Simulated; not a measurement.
**GePt (model cell, started as CsCl type): phonon inputs changed**

Wanted: the effect of changed and faulty phonon settings on GePt (model cell, started as CsCl type).

Program: an electronic-structure code. Level of theory: DFT r2SCAN, scalar-relativistic, plane waves, PAW. Results are calculated unless marked as measured.

The structure was built from a prototype and need not be the compound's stable phase.

## 1. Starting point

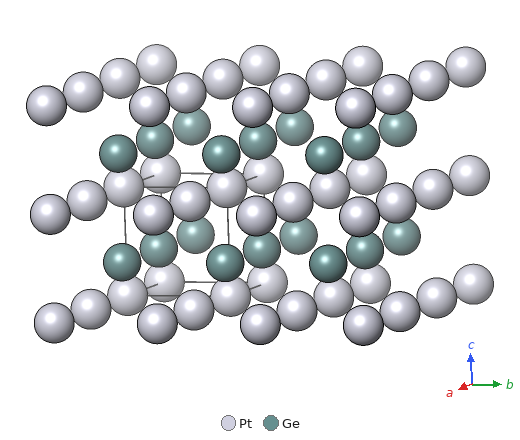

The starting structure, seen slightly off an axis (platinum light grey, germanium teal). 3×3×2 cells are drawn. Some periodic images of atoms are drawn too.

As a file:

```cif
data_structure
_symmetry_space_group_name_H-M 'Pm-3m'
_symmetry_Int_Tables_number 221
_cell_length_a 3.1569
_cell_length_b 3.1569
_cell_length_c 3.1569
_cell_angle_alpha 90.000
_cell_angle_beta 90.000
_cell_angle_gamma 90.000
_cell_volume 31.46
loop_
_atom_site_label
_atom_site_type_symbol
_atom_site_symmetry_multiplicity
_atom_site_Wyckoff_symbol
_atom_site_fract_x
_atom_site_fract_y
_atom_site_fract_z
_atom_site_occupancy
Pt1 Pt 1 a 0.00000 0.00000 0.00000 1
Ge1 Ge 1 b 0.50000 0.50000 0.50000 1
```

## 2. Modes at Γ

The cell comes from relaxations at this level that are not shown. The zone centre comes first: it holds the modes that light can see, as far as symmetry allows. No field response is asked, since the mesh shows no gap.

The input, input.yaml:

```yaml
crystal:
  lattice:
    - [3.1569466852, 0.0, 0.0]
    - [0.0, 3.1569466852, 0.0]
    - [0.0, 0.0, 3.1569466852]
  atoms:
    - { symbol: Pt, position: [0.0, 0.0, 0.0] }
    - { symbol: Ge, position: [0.5, 0.5, 0.5] }
kpoints:
  mp_grid: { grid: [16, 16, 16] }
hamiltonian:
  xc: r2scan
scf:
  occupations: { method: methfessel_paxton, width: 0.2 }
output:
  eigenvalues: true
phonons:
  method: dfpt
```

Command:

```
$ dft run input.yaml --threads 4 --pin off --max-ram 7168MiB --backend cpu --events-out ev --progress --plain --runs-dir out
```

Numbers of over 12 decimals in the logs are rounded to 6 here.

The program printed:

```text
Engine: dft, aarch64-unknown-linux-gnu
Pseudopotentials: kind: paw
Pseudopotential: Pt, paw, valence charge 18, recommended cutoff 500 eV (meta_gga), Pt.paw
Pseudopotential: Ge, paw, valence charge 14, recommended cutoff 500 eV (meta_gga), Ge.paw
Functional definition: r2SCAN
  parameter k0 = 0.174
  parameter k1 = 0.065
  parameter a1 = 4.9479
  exchange = r2scan_x(k0 = k0, k1 = k1, a1 = a1)
  correlation = r2scan_c
Crystal: 2 atoms, lattice volume = 31.463 Å³
Basis set: ecut = 500 eV, 799 PW (Γ), exchange–correlation on 120×120×120 points (125 copies of the dense FFT grid, shifted against one another)
Bands: 20, of which v1, the nominal top of the filled ones, is band 16 counted from 1 (15 counted from 0)
Symmetry: 48 space group operations
k-points: 405 of 4096 (irreducible under 8 space group operations, time reversal used)
Non-local potential: Pt, projectors of the file, l = 0: 3, l = 1: 2, l = 2: 2, l = 3: 1
Non-local potential: Ge, projectors of the file, l = 0: 2, l = 1: 2, l = 2: 3, l = 3: 1
PAW form: soft (Blöchl's): semilocal exchange-correlation on the pseudo side does not see the compensation charge
PAW frozen core: Pt, regenerated for the run's functional (the file was generated under x = pbe(κ = 0.804, μ = 0.219515), c = pbe(β = 0.066725))
PAW frozen core: Ge, regenerated for the run's functional (the file was generated under x = pbe(κ = 0.804, μ = 0.219515), c = pbe(β = 0.066725))
PAW one-centre angular grid: Pt, 590 points (default); XC on 160 Gauss nodes
PAW one-centre angular grid: Ge, 590 points (default); XC on 160 Gauss nodes
Initial density: superposition of atomic densities (neutral atoms: chi_scale 0, normalization atom), corrected by the library's trained network
Initial wavefunctions: pseudopotential atomic-orbital guess
Functional: x = r2scan, c = r2scan; τ floored in thin density (d = 2e-4 eV/Å³)
SCF iter   1: F=—  HF=-16839.725429 eV  |F-HF|=—  |Δ(HF+E_count)|=         —  Δρ=1.10e-2  dr2=3.22e-2  dr2_τ=1.07e-2  ethr=1.77e-3  ⟨swp⟩=4.9  Hψ=31999  notcnv=0
preconditioner: auto → none  [metal: Δε(μ)=0.023 eV  Ē_g=18.814 eV  σ=0.200 eV  W_gap=0.10  n_scr=6 (ndim 8)  ℏωp=32.4 eV  f_vac=0.000  D(μ)=0.87/eV (n_scr^D=6)  sad-step TF]
SCF iter   2: F=—  HF=-16839.736056 eV  |F-HF|=—  |Δ(HF+E_count)|=   1.06e-2  S|Δr|=    0.00e0  Δρ=4.27e-3  dr2=3.46e-3  dr2_τ=8.77e-4  ethr=1.01e-4  ⟨swp⟩=2.0  Hψ=15859  notcnv=0
SCF iter   3: F=—  HF=-16839.736700 eV  |F-HF|=—  |Δ(HF+E_count)|=   6.45e-4  S|Δr|=    0.00e0  Δρ=1.69e-3  dr2=6.33e-4  dr2_τ=9.16e-5  ethr=1.08e-5  ⟨swp⟩=2.0  Hψ=10671  notcnv=0
SCF iter   4: F=—  HF=-16839.736749 eV  |F-HF|=—  |Δ(HF+E_count)|=   4.87e-5  S|Δr|=    0.00e0  Δρ=7.74e-4  dr2=1.93e-4  dr2_τ=2.45e-5  ethr=1.98e-6  ⟨swp⟩=2.0  Hψ=12819  notcnv=0
SCF iter   5: F=—  HF=-16839.736729 eV  |F-HF|=—  |Δ(HF+E_count)|=   2.07e-5  S|Δr|=    0.00e0  Δρ=3.86e-4  dr2=4.57e-5  dr2_τ=1.29e-6  ethr=6.03e-7  ⟨swp⟩=1.9  Hψ=12362  notcnv=0
SCF iter   6: F=—  HF=-16839.736728 eV  |F-HF|=—  |Δ(HF+E_count)|=   6.69e-7  S|Δr|=    0.00e0  Δρ=1.13e-4  dr2=3.82e-6  dr2_τ=8.10e-8  ethr=1.43e-7  ⟨swp⟩=2.3  Hψ=11165  notcnv=0
SCF iter   7: F=—  HF=-16839.736733 eV  |F-HF|=—  |Δ(HF+E_count)|=   4.68e-6  S|Δr|=    0.00e0  Δρ=1.70e-5  dr2=1.16e-7  dr2_τ=2.29e-9  ethr=1.19e-8  ⟨swp⟩=2.0  Hψ=10896  notcnv=0
SCF iter   8: F=—  HF=-16839.736733 eV  |F-HF|=—  |Δ(HF+E_count)|=   3.51e-7  S|Δr|=    0.00e0  Δρ=1.05e-6  dr2=3.85e-10  dr2_τ=1.99e-11  ethr=3.63e-10  ⟨swp⟩=2.0  Hψ=12593  notcnv=0
SCF iter   9: F=-16839.736733 eV  HF=-16839.736733 eV  |F-HF|=0.00e0  |Δ(HF+E_count)|=  2.04e-10  S|Δr|=    0.00e0  Δρ=9.54e-8  dr2=2.85e-12  dr2_τ=6.96e-13  ethr=1.00e-12  ⟨swp⟩=4.1  Hψ=40646  notcnv=0
SCF 1 converged in 9 iterations: F = -16839.736733 eV  dr2 = 2.85e-12
  greatest PAW one-centre occupation: 1.000 electrons in one spin orbital (limit 2), on the Pt atom at site 0 (counted from 0), in its partial waves of l = 0
DFPT response loops at Γ: preconditioner auto → Kerker (q_TF=auto, 2.736 Å⁻¹) (partly filled bands, converged f_vac=0.000); β = 1.00, the filter's whole step (`scf.mixing.beta` (0.50) is not read by the response loops under this deck's `scf.mixing.preconditioner`; to damp them name `kerker` or `kerker_dos`, under which they read `scf.mixing.beta`, and type it under 1.00, their step now; both keys bind the ground state too); Broyden in place of MSR1
SCF converged after 9 iterations
Stability not checked: this state was not tested for a lower state beside it, because cold or Methfessel-Paxton smearing, or corrected tetrahedra, fill the levels in a way that the test cannot read (fill_not_monotonic; see scf.lower_state_search)
Free energy (F): -16839.736733 eV
Harris-Foulkes:  -16839.736733 eV  (|F-HF|=0.00e0)
Internal energy: -16839.736464 eV  (E = F + TS)
E sigma→0 (E₀):  -16839.736666 eV
Entropy (-TS):   -0.000269 eV (-0.135 meV/atom)
Fermi energy:    18.240030 eV
--- Per-component energies (eV) ---
  E_band       = -266.830735
  E_kinetic    = 750.954569
  E_local      = -3545.822504  (includes V_loc(G=0)·N_el)
  E_nonlocal   = 621.634751
  E_hartree    = 1454.628922
  E_xc         = -319.837747
  E_vxc        = -407.066230  (∫ρ·V_xc dr)
  E_paw        = -11513.375410  (= ΣΔE_a)
  E_vpaw       = -621.663068  (= ΣTr[D̂ρ^β])
  E_aug_tail   = 0.000173  (compensation charges beyond the density's cutoff)
  E_vtau       = 25.873636  (kinetic-family band-sum trace: ∫τ·v_τ [+ j·A + Jᵃ·Aᵃ] dr)
  E_ewald      = -4286.601956
  E_core_change = -1.317260  (= ΣΔE_core)
  E_smearing   = -0.000269  (= −TS)
  E_closure    = 0.000000  (closes the sum)
  Σ components = -16839.736733   (vs F -16839.736733, Δ=0.00e0)
--- Band table (eV; the first three rows and the last of 405) ---
  k-point 0: bands = [... 12 lower, 15.7298, 15.7298, 15.7298, 20.0645, 20.0645, 20.0645, 23.4190, 28.7549]
  k-point 1: bands = [... 12 lower, 15.6273, 15.6273, 15.7339, 19.5393, 20.2343, 20.2343, 23.8639, 28.6293]
  k-point 2: bands = [... 12 lower, 15.3658, 15.3658, 15.7457, 18.5203, 20.6983, 20.6983, 24.6355, 28.2881]
  k-point 404: bands = [... 12 lower, 12.6679, 16.8478, 16.8478, 20.8422, 20.8422, 20.8422, 22.5911, 22.5911]
--- Phonons (Γ-DFPT): 2 representative perturbations + reference, on 405 of 4096 k-points (Σ response iterations 15) ---
  k mesh reduced under 8 symmetry operations, with k and −k counted as one. Each operation leaves every solved perturbation unchanged. A smaller set is not considered because the functional reads the kinetic-energy density
  ASR residual: 7.189e-5 → 0.000e0 eV/Å²; symmetrization residual: 2.786e-5 eV/Å²
  ASR residual per site (eV/Å²): 7.19e-5 3.21e-5
  Γ frequencies (cm⁻¹): 0.00 0.00 0.00 57.63 57.63 57.63
  non-analytic LO–TO correction: not included (Born effective charges unavailable; polar crystals: no LO–TO splitting at Γ)
```

Wall time 1.9 min (4 threads of Arm Neoverse N1, shared host); peak memory 1.3 GiB.

This step gave:

```yaml
volume_per_atom: 15.73 Å³
gap_on_the_k_mesh: 0 eV
sum_rule_residual_before_enforcement: 7.19e-5 eV/Å²
point_group: m-3m
highest_optical_mode_at_the_zone_centre_no_lo_to_term: 57.63 cm⁻¹
lowest_optical_zone_centre_mode: 57.63 cm⁻¹
```

Patterns of degenerate modes are one choice out of their space. The modes at Γ (shares of kinetic energy by element, %):

```csv
mode,frequency (cm⁻¹),symmetry,Pt %,Ge %
1,0.0,acoustic,73,27
2,0.0,acoustic,73,27
3,0.0,acoustic,73,27
4,57.6,T1u,27,73
5,57.6,T1u,27,73
6,57.6,T1u,27,73
```

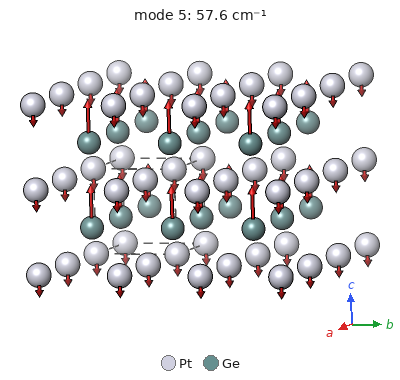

Displacement patterns of mode 5 at Γ; arrows are exaggerated. 3×3×2 cells are drawn. Some periodic images of atoms are drawn too.

Before it was imposed, the acoustic sum rule was missed by 7.2e-5 eV/Å². Small misses are needed for a sound result but don't prove that mesh and cutoff are converged. The lowest optical mode is real, 57.6 cm⁻¹.

## 3. Response at finite wavevector

Stability and thermal properties need the whole zone. Linear response on a 2×2×2 q mesh gives force constants as far as a supercell of that size would.

input.yaml, as its differences from that of step 2:

```diff
@@ -18 +18,8 @@
   method: dfpt
+  qmesh: [2, 2, 2]
+  temperatures: { t_max: 1000, t_step: 50 }
+  qpath:
+    path:
+      - [[0.0, 0.0, 0.0], [0.0, 0.5, 0.0], [0.5, 0.5, 0.0], [0.0, 0.0, 0.0], [0.5, 0.5, 0.5], [0.0, 0.5, 0.0]]
+      - [[0.5, 0.5, 0.5], [0.5, 0.5, 0.0]]
+    npoints: 10
```

The program printed:

```text
[...]
Crystal: 2 atoms, lattice volume = 31.463 Å³
Basis set: ecut = 500 eV, 799 PW (Γ), exchange–correlation on 120×120×120 points (125 copies of the dense FFT grid, shifted against one another)
Bands: 20, of which v1, the nominal top of the filled ones, is band 16 counted from 1 (15 counted from 0)
Symmetry: 48 space group operations
k-points: 405 of 4096 (irreducible under 8 space group operations, time reversal used)
[...]
SCF iter   1: F=—  HF=-16839.725429 eV  |F-HF|=—  |Δ(HF+E_count)|=         —  Δρ=1.10e-2  dr2=3.22e-2  dr2_τ=1.07e-2  ethr=1.77e-3  ⟨swp⟩=4.9  Hψ=31999  notcnv=0
[...]
SCF iter   9: F=-16839.736733 eV  HF=-16839.736733 eV  |F-HF|=0.00e0  |Δ(HF+E_count)|=  2.04e-10  S|Δr|=    0.00e0  Δρ=9.54e-8  dr2=2.85e-12  dr2_τ=6.96e-13  ethr=1.00e-12  ⟨swp⟩=4.1  Hψ=40646  notcnv=0
SCF 1 converged in 9 iterations: F = -16839.736733 eV  dr2 = 2.85e-12
[...]
Basis set: ecut = 500 eV, 799 PW (Γ), exchange–correlation on 96×96×96 points (64 copies of the dense FFT grid, shifted against one another)
k-points: 165 of 4096
[...]
iter 1 solved again at ethr=5.28e-9 eV; its pass at ethr=3.10e-3 eV (dr2=1.69e-6 eV) is discarded
SCF iter   1: F=—  HF=-16839.736733 eV  |F-HF|=—  |Δ(HF+E_count)|=         —  Δρ=2.10e-7  dr2=1.43e-11  dr2_τ=2.01e-12  ethr=5.28e-9  ⟨swp⟩=3.7  Hψ=23712  notcnv=0
eigensolver tolerance schedule: the retry pair's looser diagonalisation over-reported the residual by 117954.63 of it (diagonalisation noise at 0.25 of the residual, at the tolerance the schedule requests for it); recorded, not acted on — ethr = c·dr2/N_el stays at c = 1.0e-1
[...]
SCF iter   2: F=-16839.736733 eV  HF=-16839.736733 eV  |F-HF|=3.64e-12  |Δ(HF+E_count)|=   1.88e-9  S|Δr|=    0.00e0  Δρ=1.18e-7  dr2=7.81e-12  dr2_τ=9.10e-13  ethr=1.00e-12  ⟨swp⟩=2.7  Hψ=13613  notcnv=0
SCF 2 converged in 2 iterations: F = -16839.736733 eV  dr2 = 7.81e-12
phonons: the bands overlap, so this run is a metal and interpolates without the dipole-dipole term. If the crystal is really an insulator or semiconductor, its LO-TO splitting is missing
[...]
NSCF: frozen V_eff on 165 k-points
[...]
SCF converged after 9 iterations
[...]
Free energy (F): -16839.736733 eV
[...]
Internal energy: -16839.736464 eV  (E = F + TS)
E sigma→0 (E₀):  -16839.736666 eV
Entropy (-TS):   -0.000269 eV (-0.135 meV/atom)
Fermi energy:    18.240030 eV
[...]
--- Band table (eV; the first three rows and the last of 405) ---
  k-point 0: bands = [... 12 lower, 15.7298, 15.7298, 15.7298, 20.0645, 20.0645, 20.0645, 23.4190, 28.7549]
  k-point 1: bands = [... 12 lower, 15.6273, 15.6273, 15.7339, 19.5393, 20.2343, 20.2343, 23.8639, 28.6293]
  k-point 2: bands = [... 12 lower, 15.3658, 15.3658, 15.7457, 18.5203, 20.6983, 20.6983, 24.6355, 28.2881]
  k-point 404: bands = [... 12 lower, 12.6679, 16.8478, 16.8478, 20.8422, 20.8422, 20.8422, 22.5911, 22.5911]
[...]
ASR residual: 7.189e-5 → 0.000e0 eV/Å²; symmetrization residual: 2.786e-5 eV/Å²
  ASR residual per site (eV/Å²): 7.19e-5 3.21e-5
  Γ frequencies (cm⁻¹): 0.00 0.00 0.00 57.63 57.63 57.63
--- Phonons (arbitrary-q DFPT): 4 irreducible q on the 2×2×2 mesh ---
  q = [0.0000, 0.0000, 0.0000] (star 1, of the zone-centre solve; hermiticity 8.62e-5, symmetrization 2.23e-12): -0.00 0.00 0.00 57.63 57.63 57.63
  q = [0.0000, 0.0000, -0.5000] (star 3, 4 solved perturbations in 2268 linear systems a pass and spin channel, the states on 729 of 4096 k-point pairs; hermiticity 9.70e-14, symmetrization 1.31e-12): 44.90 44.90 52.55 88.84 88.84 191.44
[...]
q = [-0.5000, -0.5000, -0.5000] (star 1, 2 solved perturbations on 405 of 4096 k-point pairs; hermiticity 5.27e-13, symmetrization 1.07e-11): 75.20 75.20 75.20 141.40 141.40 141.40
  sum rule: each row above includes the acoustic sum rule's correction from the zone centre's row sums; it moved no ω² by more than (0.35 cm⁻¹)²
  mesh force constants: q→R imaginary residual 2.42e-17; ASR residual 7.189e-5 → 0.000e0 eV/Å²; symmetrization residual 3.997e-15 eV/Å²
  interpolated dispersion: 62 rows × 6 modes
  density of states and harmonic sums: on the 20×20×20 q-mesh, interpolated from the force constants of a 2×2×2 supercell (no non-analytic term)
  largest difference from the sums on the solved wave vectors: F 3.22e-1 eV, S 4.09e-4 and C_V 8.78e-5 eV/K
  zero-point energy: 0.026682 eV/cell   skipped modes (ω ≤ 0): 144, of them read as no rigid motion or as one in doubt: 141 (4.871e-1 modes/cell left out, lowest -44.68 cm⁻¹)   left out of the sums: 8.13e-2 of the cell's modes: C_V's classical limit lies that fraction below 3 k_B per atom; for a crystal, a wire or a layer, F and S can be off by more, and a phonons.interpolated_qmesh denser along its periods is the remedy for the sampling
```

Run time: 12 min. Hardware: 4 threads; peak memory 1.8 GiB; 49 min of CPU time.

This step gave:

```yaml
lowest_frequency_on_the_path: -44.68 cm⁻¹
highest_frequency_on_the_path_or_at_a_solved_wavevector: 191.4 cm⁻¹
lowest_mode_on_the_q_mesh_acoustic_modes_at_gamma_apart: -44.68 cm⁻¹
```

Frequencies (cm⁻¹) solved at each irreducible wavevector; negative means imaginary. Frequencies by wavevector, by row:

```csv
q in reciprocal lattice units,star,mode 1,mode 2,mode 3,mode 4,mode 5,mode 6
0 0 0,1,0,0,0,57.6,57.6,57.6
0 0 -0.5,3,44.9,44.9,52.5,88.8,88.8,191.4
0 -0.5 -0.5,3,-44.7,-44.7,-31.7,41.5,139.4,139.4
-0.5 -0.5 -0.5,1,75.2,75.2,75.2,141.4,141.4,141.4
```

Symmetry leaves 4 wavevectors to solve. The lowest mode among them, the acoustic zeros apart, lies at q = (0, -0.5, -0.5) and is imaginary, 44.7i cm⁻¹, so the energy falls along it.

(Continued in part 2 of 2.)

[Logs are printed without paths, hosts, clocks, repeated set-up lines and the standing remarks that a program may print on its own settings, such as how far it seeks lower states.]

[Hosts, paths, dates, database ids (printed as entryN), source tags and the programs' standing remarks are cut or masked in the printed files.]
